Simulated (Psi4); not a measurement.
# SiH (SMILES [SiH]) at UCCSD/CBS (density fitting, extrapolation ccsd/aug-cc-pv[dt]z)

Aim: the energy change on altering one bond length of SiH at UCCSD/CBS (density fitting, extrapolation ccsd/aug-cc-pv[dt]z), from 2 runs. 

Program for the calculation: Psi4 1.11.

1 further run of the same task is left out (it didn't finish).

### Step 1. The structure to begin with

SiH: 2 atoms, total charge 0, spin state doublet. As SMILES, `[SiH]`. Geometry: relaxed at GFN2-xTB.

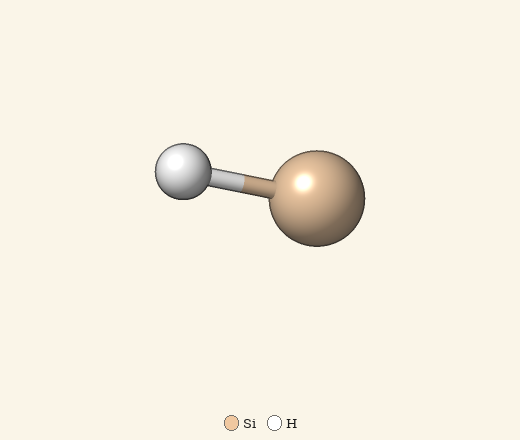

The structure, seen from a chosen angle (silicon light orange, hydrogen white).

### Step 2. A single-point energy at UCCSD/CBS (density fitting, extrapolation ccsd/aug-cc-pv[dt]z)

File input.dat:

```
memory 1600 MB

molecule molecule1 {
  0 2
  Si
  H 1 r2

  r2 = 1.51656
  units angstrom
  symmetry c1
}

set reference uhf
set scf_type df
set freeze_core true

energy('ccsd/aug-cc-pv[dt]z')
```

Run with:

```sh
$ psi4 -i input.dat -o output.dat -n 1
```

output.dat:

```text
[...]
  Running in c1 symmetry.
[...]
  Nuclear repulsion =    4.885056278274516
[...]
  Multiplicity = 2
[...]
  Nalpha       = 8
  Nbeta        = 7
[...]
    Number of basis functions: 73
[...]
   @DF-UHF iter   1:  -289.42799736589927   -6.03241e-01   1.66150e-03 DIIS/ADIIS
[...]
      * MP2 total energy                      = -289.521201655666687
[...]
      * CCSD total energy                     = -289.544984946567808
[...]
   @DF-UHF iter  12:  -289.43031250067577   -5.68434e-13   2.03056e-09 DIIS
[...]
   @S^2 Observed:                7.696558568E-01
[...]
    Orbital Energies [Eh]
    ---------------------
    Alpha Occupied:
       1A    -68.814451     2A     -6.158398     3A     -4.267646
       4A     -4.259134     5A     -4.256413     6A     -0.660243
       7A     -0.388281     8A     -0.296099
    Alpha Virtual:
       9A     -0.008384    10A      0.049688    11A      0.068023
      12A      0.077435    13A      0.091056    14A      0.124053
      15A      0.189067    16A      0.207646    17A      0.208351
      18A      0.211423    19A      0.215710    20A      0.357672
      21A      0.367717    22A      0.458457    23A      0.462726
      24A      0.527835    25A      0.551728    26A      0.597630
[...]
  @DF-UHF Final Energy:  -289.43031250067577
   => Energetics <=
    Nuclear Repulsion Energy =              4.8850562782745159
    One-Electron Energy =                -410.8425256546663036
    Two-Electron Energy =                 116.5271568757160310
    Total Energy =                       -289.4303125006757682
  UHF NO Occupations:
  HONO-2 :    6  A 1.9998165
  HONO-1 :    7  A 1.9903094
[...]
 Multipole Moments:
 ------------------------------------------------------------------------------------
     Multipole            Electronic (a.u.)      Nuclear  (a.u.)        Total (a.u.)
 ------------------------------------------------------------------------------------
 L = 1.  Multiply by 2.5417464519 to convert [e a0] to [Debye]
 Dipole X            :          0.0000000            0.0000000            0.0000000
 Dipole Y            :         -0.0000000            0.0000000           -0.0000000
 Dipole Z            :         -1.2601926            1.3711443            0.1109517
 Magnitude           :                                                    0.1109517
[...]
      * MP2 total energy                      = -289.498007626691333
[...]
      * CCSD total energy                     = -289.523058683050181
[...]
```

It took 13 s on 1 thread of INTEL XEON PLATINUM 8581C at 2.30GHz (Emerald Rapids), shared host; peak memory 0.5 GiB.

### Step 3. The distorted shape

File hsi.dat:

```
memory 1.6 GB

molecule {
  0 2
  Si    -0.115592     0.077592     0.045979
  H      0.178166    -0.126967     1.643200
  symmetry c1
}

set globals {
  reference   uhf
  scf_type    df
  freeze_core true
}

energy('ccsd/aug-cc-pv[dt]z')
```

Run with:

```sh
$ psi4 hsi.dat hsi.out -n 1
```

hsi.out:

```text
[...]
  Running in c1 symmetry.
[...]
  Nuclear repulsion =    4.526080770776121
[...]
  Multiplicity = 2
[...]
  Nalpha       = 8
  Nbeta        = 7
[...]
    Number of basis functions: 73
[...]
   @DF-UHF iter   1:  -289.42468237577248   -6.32067e-01   1.61616e-03 DIIS/ADIIS
[...]
      * MP2 total energy                      = -289.517933474042138
[...]
      * CCSD total energy                     = -289.542205585448869
[...]
   @DF-UHF iter  12:  -289.42738510766424   -1.59162e-12   4.96683e-09 DIIS
[...]
   @S^2 Observed:                7.693350233E-01
[...]
    Orbital Energies [Eh]
    ---------------------
    Alpha Occupied:
       1A    -68.824367     2A     -6.166115     3A     -4.275356
       4A     -4.266772     5A     -4.263765     6A     -0.644080
       7A     -0.383474     8A     -0.298628
    Alpha Virtual:
       9A     -0.009691    10A      0.048905    11A      0.070519
      12A      0.077073    13A      0.090400    14A      0.120360
      15A      0.175948    16A      0.206751    17A      0.207548
      18A      0.209691    19A      0.214780    20A      0.348368
      21A      0.383301    22A      0.453096    23A      0.457380
      24A      0.525370    25A      0.548911    26A      0.591397
[...]
  @DF-UHF Final Energy:  -289.42738510766424
   => Energetics <=
    Nuclear Repulsion Energy =              4.5260807707761206
    One-Electron Energy =                -410.0785306289179744
    Two-Electron Energy =                 116.1250647504776055
    Total Energy =                       -289.4273851076642359
  UHF NO Occupations:
  HONO-2 :    6  A 1.9997477
  HONO-1 :    7  A 1.9905408
[...]
 Multipole Moments:
 ------------------------------------------------------------------------------------
     Multipole            Electronic (a.u.)      Nuclear  (a.u.)        Total (a.u.)
 ------------------------------------------------------------------------------------
 L = 1.  Multiply by 2.5417464519 to convert [e a0] to [Debye]
 Dipole X            :         -0.0000000            0.0000000           -0.0000000
 Dipole Y            :          0.0000000           -0.0000000            0.0000000
 Dipole Z            :         -1.5057653            1.4798934           -0.0258719
 Magnitude           :                                                    0.0258719
[...]
      * MP2 total energy                      = -289.495551893235074
[...]
      * CCSD total energy                     = -289.521115718945907
[...]
```

It took 14 s on 1 thread of INTEL XEON PLATINUM 8581C at 2.30GHz (Emerald Rapids), shared host; peak memory 0.5 GiB.

### Step 4. Results

At UCCSD/CBS (density fitting, extrapolation ccsd/aug-cc-pv[dt]z):

| quantity | value |
| --- | --- |
| first shape: total energy | -289.55044 Eh |
| first shape: correlation energy | -111.2 mEh |
| first shape: ⟨S²⟩ of the reference determinant | 0.770 |
| distorted shape: total energy | -289.54756 Eh |
| distorted shape: correlation energy | -111.8 mEh |
| distorted shape: ⟨S²⟩ of the reference determinant | 0.769 |
| energy change with the Si1–H2 bond stretched from 1.517 to 1.637 Å | 0.078 eV |

In words: With the Si1–H2 bond stretched from 1.517 to 1.637 Å the energy rises by 0.08 eV (1.8 kcal/mol). The first shape isn't relaxed at this level, so the change isn't measured from a minimum.
